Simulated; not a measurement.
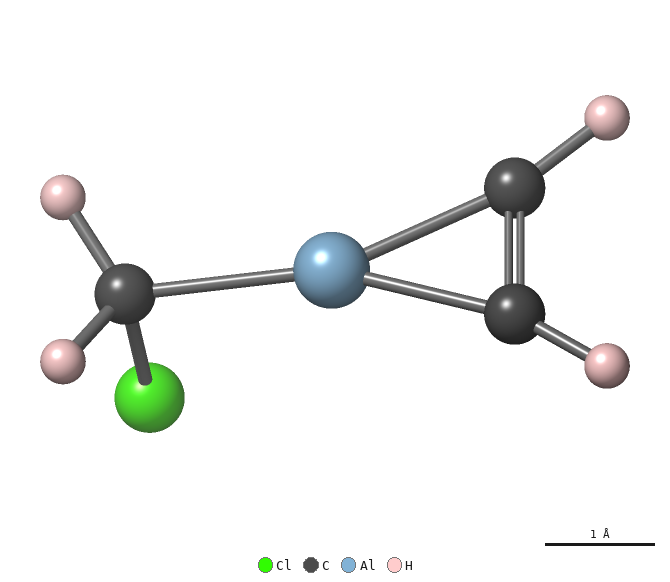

The picture shows the input geometry.

Input:

```yaml
crystal:
  periodic: [false, false, false]
  atoms:
    - {symbol: Cl, position_ang: [-1.421490, 1.816248, 1.302211]}
    - {symbol: C, position_ang: [0.240931, 1.120668, 1.524894]}
    - {symbol: Al, position_ang: [0.136276, -0.075231, -0.006039]}
    - {symbol: C, position_ang: [-0.245224, -1.610841, -0.963171]}
    - {symbol: C, position_ang: [0.272372, -0.629830, -1.764894]}
    - {symbol: H, position_ang: [0.945818, 1.947833, 1.472598]}
    - {symbol: H, position_ang: [0.272183, 0.671723, 2.515489]}
    - {symbol: H, position_ang: [-0.565182, -2.608044, -1.260806]}
    - {symbol: H, position_ang: [0.452714, -0.678826, -2.837483]}
basis:
  gaussian: {orbitals: def2-SVP}
magnetization: {spin_polarized: true, initial_magnetization: 0}
hamiltonian: {xc: {name: BLYP}}
md: {timestep: 0.5 fs, n_steps: 30, ensemble: nvt_nose_hoover, temperature: 1500, initial_velocities: maxwell_boltzmann, seed: 413}
```

Command:

```sh
dft run in.yaml --threads 2 --pin off --events-out ev --progress --plain --max-ram 4352MiB
```

Result (its end):

```
mean field -22282.88492521 eV, -818.8809171197 hartree, gradient 1.8e-5 eV, S^2 0.000000; 1 other end points of the search recorded, 0 dependent functions left out
the calculation of the forces begins
reference -22282.88526542 eV, -818.8809296219 hartree; 26, 26 occupied and 72, 72 virtual orbitals, 1094 factors
md step    30: t =    15.00 fs  T =   927.2 K  F+E_penalty+E_count = -22282.88492521 eV  E_kin = 0.838993 eV  conserved = -22282.05162817 eV  (34 SCF iters)
Total energy: -22282.88526542 eV, -818.8809296219 hartree
Atom 0 at    -1.465972     1.837708     1.350967 Å, force    -0.562358     0.491530    -0.213340 eV/Å
Atom 1 at     0.199219     1.127693     1.452828 Å, force     0.311553    -0.744396     2.075808 eV/Å
Atom 2 at     0.240076    -0.087383    -0.004784 Å, force     0.462306     0.117056    -1.978318 eV/Å
Atom 3 at    -0.327161    -1.557971    -0.919213 Å, force     0.262179     0.584977    -1.673563 eV/Å
Atom 4 at     0.340224    -0.697989    -1.886167 Å, force    -0.930481    -1.331942     2.075174 eV/Å
Atom 5 at     0.972270     1.942431     1.536673 Å, force    -0.473396    -0.589136     0.372996 eV/Å
Atom 6 at     0.089921     0.385159     2.365123 Å, force     0.816115     1.556781    -0.985234 eV/Å
Atom 7 at    -0.967620    -2.458766    -0.975740 Å, force     0.307657    -0.197281    -0.531155 eV/Å
Atom 8 at     0.461738    -0.867120    -3.004552 Å, force    -0.193575     0.112411     0.857630 eV/Å
Dipole moment:     0.253260     0.032438     0.336592 e Å
```

The run converged.

The run behind this (9 atoms in its input) needed 83 s (wall time) on 2 threads of Arm Neoverse V2. The host was shared with other jobs. The program was a development build.
